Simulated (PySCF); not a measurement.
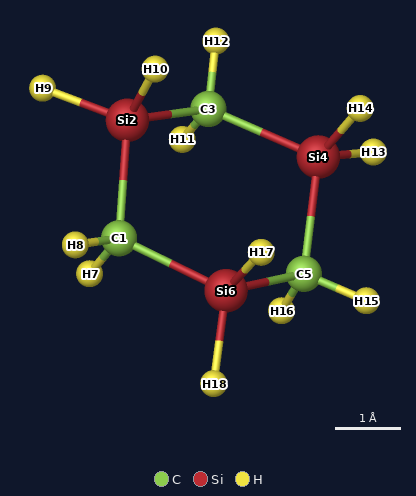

The structure as given in the input (ball-and-stick view, seen at a tilt; atoms are numbered from 1 in the order of the input). Bond lengths as drawn: C–H 1.09 Å, C–Si 1.90 Å and H–Si 1.47 Å.

## NMR shielding calculation, with input and output: C$_{3}$H$_{12}$Si$_{3}$

System: C$_{3}$H$_{12}$Si$_{3}$, SMILES C1[SiH2]C[SiH2]C[SiH2]1.
Method: GIAO B97-2/pcSseg-0 NMR shielding, non-relativistic, gas phase (PySCF 2.14.0).

The geometry comes from this level: GFN2-xTB. It belongs to a series of runs on one base structure; here: B97-2/pcSseg-0; grid level 1; level_shift 0.2. Figures and captions count atoms from 1; the log counts them from 0 in places.

### Input file
```
{"job": {"kind": "nmr", "xc": "B97-2", "basis": "pcSseg-0", "pop": false, "grid": 1, "scf": {"level_shift": 0.2}}, "charge": 0, "multiplicity": 1}
C     -0.725809     1.329542    -0.993229
Si     1.073516     1.466687    -0.399456
C      1.778976    -0.282565    -0.170665
Si     0.750633    -1.399129     0.971594
C     -1.038448    -1.443607     0.334270
Si    -1.838223     0.266393     0.120757
H     -0.734795     0.914220    -2.001160
H     -1.152790     2.327475    -1.077923
H      1.874845     2.203131    -1.393566
H      1.127877     2.203860     0.870636
H      1.865911    -0.759087    -1.147434
H      2.793604    -0.210707     0.217511
H      1.312490    -2.762159     0.981455
H      0.782313    -0.874354     2.344047
H     -1.644515    -2.039248     1.014916
H     -1.060995    -1.966482    -0.622253
H     -2.002457     0.911658     1.430679
H     -3.170893     0.120690    -0.491835
```

The first line tells a small driver script what to run in PySCF; the rest is the geometry in Å.

Machine: 1 CPU thread, shared host.

Command:
```bash
OMP_NUM_THREADS=1 python <driver script> task.json out
```

### What the program printed
```
final grid: 64440 points
cycle   1  E = -988.7235649667  dE =  8.179e-02  |g| = 3.531e-01  |ddm| = 4.088e+00
cycle   2  E = -988.7477911198  dE = -2.423e-02  |g| = 2.165e-01  |ddm| = 7.001e-01
cycle   3  E = -988.7594506125  dE = -1.166e-02  |g| = 2.413e-02  |ddm| = 1.889e-01
cycle   4  E = -988.7596709384  dE = -2.203e-04  |g| = 7.919e-03  |ddm| = 5.951e-02
cycle   5  E = -988.7596906659  dE = -1.973e-05  |g| = 1.571e-03  |ddm| = 1.716e-02
cycle   6  E = -988.7596917345  dE = -1.069e-06  |g| = 3.012e-04  |ddm| = 4.457e-03
cycle   7  E = -988.7596917856  dE = -5.105e-08  |g| = 6.769e-05  |ddm| = 1.044e-03
cycle   8  E = -988.7596917897  dE = -4.109e-09  |g| = 2.221e-05  |ddm| = 3.212e-04
cycle   9  E = -988.7596917901  dE = -4.520e-10  |g| = 7.422e-06  |ddm| = 1.103e-04
level shift removed, Fock matrix diagonalised once more
converged SCF energy = -988.7596917901

GIAO shielding tensors (ppm)
atom      isotropic    diamagn.    paramagn.     s11        s22        s33       span
  0 C      209.699     259.401     -49.701    198.612    206.067    224.418     25.806
  1 Si     416.202     876.829    -460.627    372.224    400.705    475.677    103.453
  2 C      209.643     259.369     -49.725    198.580    206.015    224.334     25.754
  3 Si     416.137     876.827    -460.690    372.228    400.929    475.253    103.025
  4 C      209.643     259.385     -49.742    198.598    206.009    224.321     25.724
  5 Si     416.242     876.835    -460.592    372.130    400.930    475.666    103.536
  6 H       33.992      32.466       1.526     29.519     30.512     41.945     12.426
  7 H       34.489      32.912       1.577     28.193     30.363     44.910     16.717
  8 H       28.655      29.161      -0.506     23.906     26.323     35.734     11.828
  9 H       29.108      28.640       0.468     25.615     27.006     34.703      9.088
 10 H       33.990      32.462       1.528     29.516     30.516     41.938     12.422
 11 H       34.492      32.912       1.580     28.194     30.375     44.907     16.713
 12 H       28.650      29.159      -0.510     23.904     26.319     35.725     11.821
 13 H       29.105      28.643       0.462     25.616     27.005     34.693      9.077
 14 H       34.492      32.921       1.571     28.194     30.380     44.901     16.707
 15 H       33.986      32.466       1.521     29.506     30.518     41.935     12.429
 16 H       29.108      28.644       0.465     25.610     27.009     34.706      9.095
 17 H       28.654      29.163      -0.509     23.904     26.324     35.735     11.831
```

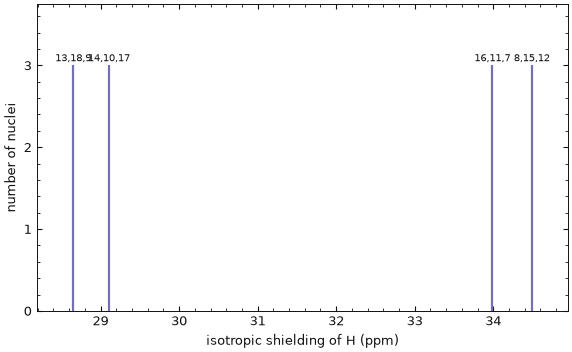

Isotropic shieldings of the hydrogen nuclei in this fixed geometry, labelled by atom number; shielding grows to the right, so chemical shift grows to the left. The least shielded is H13 (28.6 ppm), the most shielded H12 (34.5 ppm).

### Key numbers

| quantity | value |
| --- | --- |
| outcome | converged |
| total energy | −988.759692 hartree |
| HOMO | −8.17 eV |
| LUMO | 0.97 eV |
| dipole moment | 0.70 D |
| isotropic shielding, C | 209.6 to 209.7 ppm |
| isotropic shielding, Si | 416.1 to 416.2 ppm |
| isotropic shielding, H | 28.6 to 34.5 ppm |
| wall time | 5.7 s |
| peak memory | 0.51 GiB |

### Remarks

Settings chosen away from the usual ones: B97-2/pcSseg-0; grid level 1; level_shift 0.2.

Hardware used: one thread of Arm Neoverse V1. The machine was shared with other jobs.
